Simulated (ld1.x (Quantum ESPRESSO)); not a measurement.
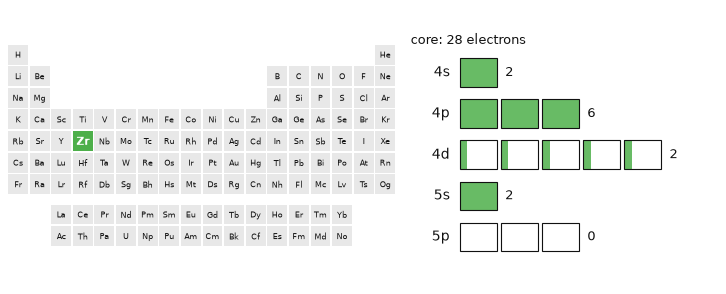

Fig. 1: Left, the place of zirconium in the periodic table; right, the valence shells of the reference configuration: a box for each of the 2l + 1 orbitals, shaded by the share of the shell that is filled, with the electron count at the right.

**Pseudopotential generation, with input and output: Zr**

Zirconium (Zr, Z = 40), core [Ar] 3d10, reference valence 4s2 4p6 4d2 5s2 5p0, valence charge 12. Level asked for: ultrasoft potential, PBEsol, scalar-relativistic, made with ld1.x (Quantum ESPRESSO) 7.5.

### The input
```
 &input
   title='Zr', zed=40., rel=1, dft='PBESOL', iswitch=3,
   config='[Kr] 4d2 5s2 5p0',
   nld=3, rlderiv=3.20, eminld=-6.0, emaxld=5.0, deld=0.02
 /
 &inputp
   pseudotype=3, tm=.true., lloc=-1, rcloc=2.70,
   nlcc=.false.,
   which_augfun='PSQ', rmatch_augfun_nc=.true.,
   file_pseudopw='Zr.UPF', file_wfcaegen='ae.wfc', file_wfcncgen='nc.wfc', file_beta='beta', file_chi='chi', file_wfcusgen='us.wfc'
 /
6
4S  1  0   2.00   0.00  1.60  1.95  0.0
5S  2  0   2.00   0.00  1.60  1.95  0.0
4P  2  1   6.00   0.00  1.80  2.40  0.0
5P  3  1   0.00   0.00  1.80  2.40  0.0
4D  3  2   2.00   0.00  2.40  2.95  0.0
4D  3  2   0.00   1.25  2.40  2.95  0.0
 &test
   configts(1)='4s2 4p6 4d2 5s2 5p0'
 /
```

Launched with:
```bash
ld1.x < Zr.in > Zr.out
```

### The program's output
```
     Program LD1 v.7.5
     --------------------------- All-electron run ----------------------------

     Zr
     scalar relativistic calculation

     atomic number is 40.00
     dft =PBESOL   lsd =0 sic =0 latt =0  beta=0.20 tr2=1.0E-14
     Exchange-correlation= PBESOL
                           (   1   4  10   8   0   0   0)
     mesh =1225 r(mesh) = 100.59681 a.u. xmin = -7.00 dx = 0.01250
     1 Ry =  13.60569312 eV, c = 137.03599908

     n l     nl                  e(Ry)          e(Ha)          e(eV)
     1 0     1S 1( 2.00)     -1309.2595      -654.6298    -17813.3831
     2 0     2S 1( 2.00)      -181.4208       -90.7104     -2468.3563
     2 1     2P 1( 6.00)      -161.8179       -80.9090     -2201.6449
     3 0     3S 1( 2.00)       -29.7112       -14.8556      -404.2418
     3 1     3P 1( 6.00)       -23.3268       -11.6634      -317.3773
     4 0     4S 1( 2.00)        -4.0024        -2.0012       -54.4555
     4 1     4P 1( 6.00)        -2.3835        -1.1917       -32.4290
     3 2     3D 1(10.00)       -12.8400        -6.4200      -174.6977
     4 2     4D 1( 2.00)        -0.2654        -0.1327        -3.6116
     5 0     5S 1( 2.00)        -0.3281        -0.1641        -4.4645
     5 1     5P 1( 0.00)        -0.1068        -0.0534        -1.4534

     final scf error:  9.9E-15 reached in  24 iterations

     Etot =   -7192.968336 Ry,   -3596.484168 Ha,  -97865.319830 eV

     Ekin =    7395.350392 Ry,    3697.675196 Ha,  100618.867970 eV
     Encl =  -17324.166849 Ry,   -8662.083424 Ha, -235707.297756 eV
     Eh   =    2959.479937 Ry,    1479.739969 Ha,   40265.775833 eV
     Exc  =    -223.631817 Ry,    -111.815909 Ha,   -3042.665877 eV

     normalization and overlap integrals

     s(1S/1S) =  1.000000  <r> =   0.0371  <r2> =    0.0019  r(max) =   0.0241
     s(2S/2S) =  1.000000  <r> =   0.1627  <r2> =    0.0312  r(max) =   0.1368
     s(2P/2P) =  1.000000  <r> =   0.1418  <r2> =    0.0246  r(max) =   0.1093
     s(3S/3S) =  1.000000  <r> =   0.4588  <r2> =    0.2414  r(max) =   0.4060
     s(3P/3P) =  1.000000  <r> =   0.4624  <r2> =    0.2492  r(max) =   0.4010
     s(4S/4S) =  1.000000  <r> =   1.2127  <r2> =    1.6688  r(max) =   1.0764
     s(4P/4P) =  1.000000  <r> =   1.3690  <r2> =    2.1534  r(max) =   1.1748
     s(3D/3D) =  1.000000  <r> =   0.4527  <r2> =    0.2479  r(max) =   0.3451
     s(4D/4D) =  1.000000  <r> =   2.2978  <r2> =    6.6186  r(max) =   1.6058
     s(5S/5S) =  1.000000  <r> =   3.7097  <r2> =   15.7075  r(max) =   3.1538
     s(5P/5P) =  1.000000  <r> =   5.1028  <r2> =   30.3280  r(max) =   4.1005

     ------------------------ End of All-electron run ------------------------

     --------------------- Generating US pseudopotential ---------------------

      Generating local potential from pseudized AE potential:
      Matching radius rcloc =   2.7000

      Local pseudo, rcloc= 2.681 Estimated cut-off energy=     3.40 Ry
      Wfc-us  4S rcutus= 1.937  Estimated cut-off energy=    14.56 Ry
      Wfc-us  5S rcutus= 1.937  Estimated cut-off energy=    29.40 Ry
      Wfc-us  4P rcutus= 2.426  Estimated cut-off energy=    14.72 Ry
      Wfc-us  5P rcutus= 2.426  Estimated cut-off energy=    27.67 Ry
      Wfc-us  4D rcutus= 2.963  Estimated cut-off energy=    13.23 Ry
      Wfc-us  4D rcutus= 2.963  Estimated cut-off energy=    11.35 Ry

     Q pseudized with Bessel functions
     Expected ecutrho=     140.0642 due to l1=  0   l2=  2

 %%%%%%%%%%%%%%%%%%%%%%%%%%%%%%%%%%%%%%%%%%%%%%%%%%%%%%%%%%%%%%%%%%%%%%%%%%%%%%
     Error in routine chargeps (1):
     negative rho
 %%%%%%%%%%%%%%%%%%%%%%%%%%%%%%%%%%%%%%%%%%%%%%%%%%%%%%%%%%%%%%%%%%%%%%%%%%%%%%

     stopping ...
```

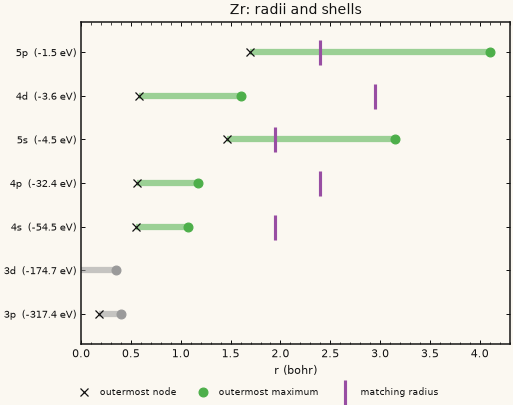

Fig. 2: Outer shells of the all-electron reference atom: each bar runs from the outermost node (or the nucleus) to the outermost maximum of u(r); the tick is the radius chosen for the pseudo-wave. Shells without a tick have no pseudo-wave of their own. Levels, nodes and maxima are from ld1.x, scalar-relativistic.

- Radii against the shells: 4s: 1.95 bohr, outside the maximum; 4p: 2.40 bohr, outside the maximum; 5s: 1.95 bohr, between node and maximum; 4d: 2.95 bohr, outside the maximum; 5p: 2.40 bohr, between node and maximum.

### Outcome

```
quantity                      value
 outcome        ended with an error
hardware  1 CPU thread, shared host
```

### Diagnosis

The generator stopped with the message “chargeps: negative rho”. In words: the spherical valence density built from the smooth waves and the augmentation charge turned negative at some radius.

Timing: the run behind this lasted 0.14 s of wall time on one thread (processor not recorded).
